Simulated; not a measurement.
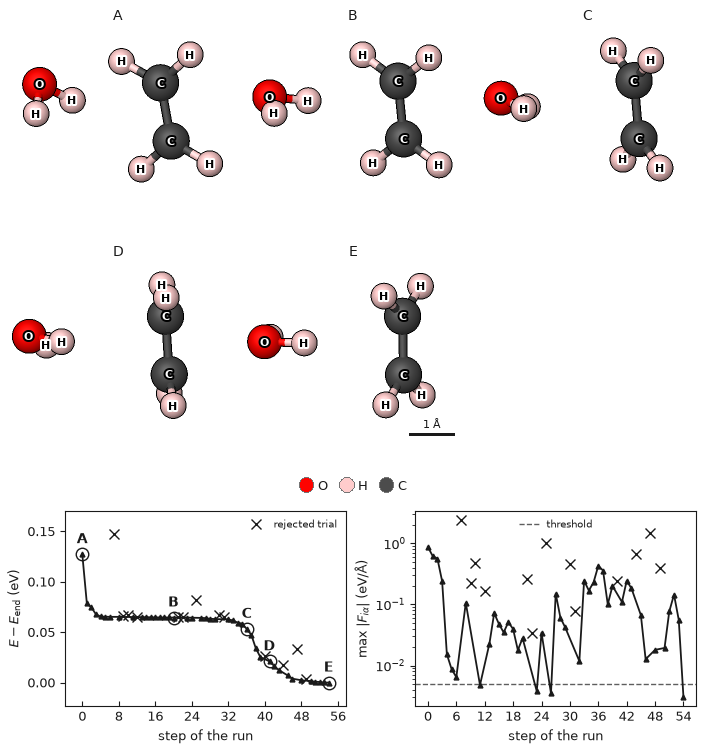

Frames of a relaxation of C₂H₆O, marked on the history of the run. A ball-and-stick model, seen at a tilt.

These are results of RKS PBE0-D4/def2-TZVP, not measurements. Set-up: force threshold 0.005 eV/Å; at most 200 steps.

Q: Describe the path.

A: The energy falls by 0.127 eV in 41 accepted moves (54 points after the start). Largest force component: 0.87 eV/Å at the start, 0.003 eV/Å at the end. The line search rejected the trial steps at points 7, 9, 10, 12, 21, 22, 25, 30 and more of the run, counted from 0. The forces were under the threshold at step 11 (counted from 0), but the run went on from there. The largest move after the best rigid fit is that of an H atom, 1.51 Å. Largest moves by element: H 1.51 Å, O 0.70 Å, C 0.20 Å. Near-neighbour distances that change, for instance: C–H 1.103 → 1.085 Å, C–C 1.342 → 1.325 Å, H–O 0.976 → 0.959 Å. Among the angles between lasting bonds that change: H–O–H 102.1° → 104.8°. From step 0 to 20: the O atom moves most (0.32 Å), energy −0.063 eV. From step 20 to 36: an H atom moves most (0.49 Å), energy −0.011 eV. From step 36 to 41: H atoms move most (0.42 Å), energy −0.032 eV. From step 41 to 54: an H atom moves most (0.48 Å), energy −0.021 eV.

```tsv
step	E − E(0), eV	largest force component, eV/Å	note
0	0.0000	0.8726	
1	-0.0488	0.6222	
2	-0.0527	0.5643	
3	-0.0597	0.2411	
4	-0.0617	0.0153	
5	-0.0619	0.0087	
6	-0.0621	0.0064	
7	0.0196	2.4522	rejected
8	-0.0621	0.1063	
9	-0.0617	0.2221	rejected
10	-0.0599	0.4804	rejected
12	-0.0620	0.1653	rejected
15	-0.0625	0.0479	
17	-0.0626	0.0514	
19	-0.0627	0.0179	
22	-0.0627	0.0346	rejected
24	-0.0629	0.0345	
26	-0.0631	0.0035	
29	-0.0642	0.0422	
31	-0.0626	0.0793	rejected
33	-0.0656	0.2444	
35	-0.0688	0.2305	
38	-0.0932	0.1007	
40	-0.1004	0.2432	rejected
42	-0.1107	0.2440	
45	-0.1202	0.0668	
47	-0.0942	1.4910	rejected
49	-0.1237	0.4019	rejected
52	-0.1267	0.1450	
54	-0.1273	0.0030
```

Limits of the set-up: the start holds two separate molecules, 2.3 Å apart at their closest, whose relative position is a soft coordinate.

Timing: the PBE0-D4/def2-TZVP relaxation behind this (9 atoms in its input) took 90 s (wall time) on 2 threads of Arm Neoverse V1. Launch command: `dft run in.yaml --threads 2 --pin off --events-out ev --progress --plain --max-ram 5222MiB`. The host was shared, so the time is rough. The program was a development build.
